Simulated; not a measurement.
**CrGeCl: density, localisation and related maps**

```yaml
crystal:
  lattice:
    - [4.53375, 0.00000, 0.00000]
    - [-2.26687, 3.92634, 0.00000]
    - [0.00000, 0.00000, 5.70042]
  atoms:
    - { symbol: Ge, position: [0.33330, 0.66670, 0.75000] }
    - { symbol: Ge, position: [0.66660, 0.33330, 0.25000] }
    - { symbol: Cl, position: [0.33330, 0.66670, 0.25000] }
    - { symbol: Cl, position: [0.66660, 0.33330, 0.75000] }
    - { symbol: Cr, position: [0.00000, 0.00000, 0.00000] }
    - { symbol: Cr, position: [0.00000, 0.00000, 0.50000] }
```

Space group P6₃/mmc (the run itself found C2); built by placing these elements on a known structure type; computed pressure about 13 GPa in this cell; site moments Cr: +4.1 μB and −4.1 μB in one cell of 6 atoms (antiferromagnetic in this solution, which needn't be the ground state, with every nearest magnetic neighbour opposed); spin-polarised.

Method: DFT, PAW plane waves, HSE06.

In a PAW calculation such maps are meaningful between the atoms, not at the nuclei.

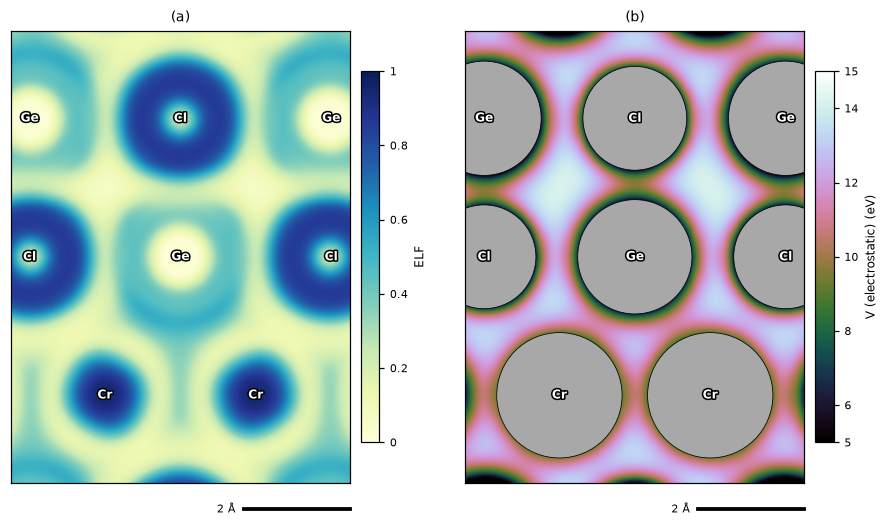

Figure 1. (a) ELF; (b) electrostatic potential (local pseudopotential plus Hartree) felt by an electron on the (110) plane of the conventional cell. Grey discs cover the atomic cores in the potential map.

Read the bonding off the picture.

Answer.
- Atoms in the plane: Ge, Cl and Cr.
- Cr–Ge (2.98 Å): the ELF is about 0.40 at the midpoint.
- Cr–Cl (2.98 Å): the ELF is about 0.15 at the midpoint (no localised pair shows between them).
- The features right at Cr lie inside the PAW spheres, where the map follows smoothed inner orbitals and isn't to be read closely.
- Outside the cores the potential energy rises away from the atoms and is highest about 1.9 Å from the nearest atoms; its zero is arbitrary.

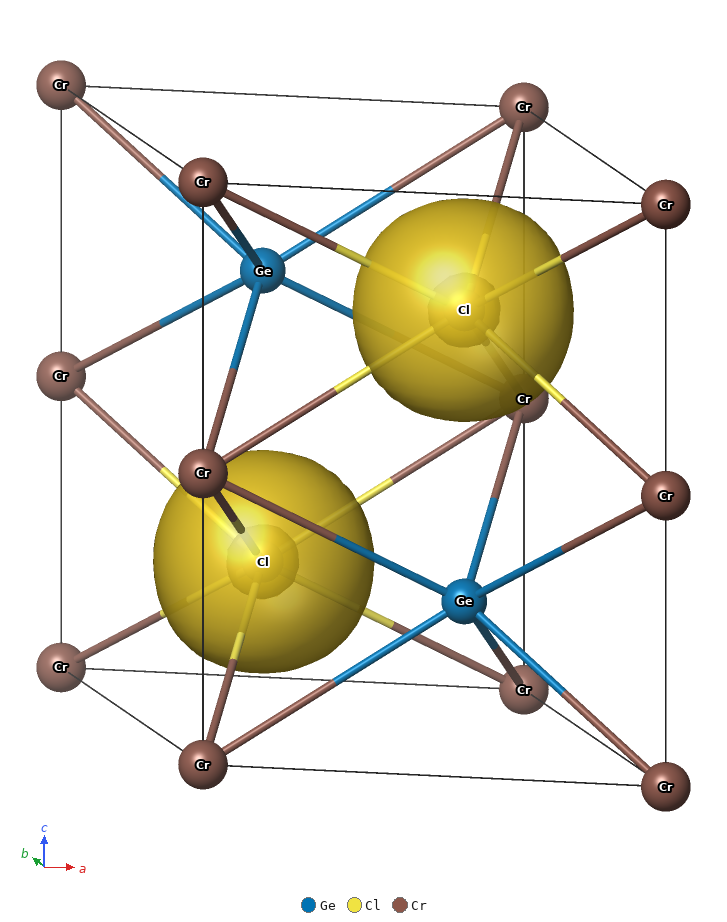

Figure 2. Isosurface of the electron localisation function at 0.65 (yellow), seen at an oblique angle. Core shells are left out. Sticks mark near contacts.

Describe the localisation domains.

Answer. At this value the surface marks out two regions wrapped around Cl (the valence shell of each), counted in one cell of 6 atoms. Regions shared between cells count once.

Which way does charge flow, and how much by Bader's partition?

Answer. Electrons move from Ge and Cr towards Cl. Bader charges: Ge +0.21, Cl −0.79 and Cr +0.58 e.

The run behind this (6 atoms in its input) took 83 s (wall time) on 2 threads (processor not recorded). The program was a development build.
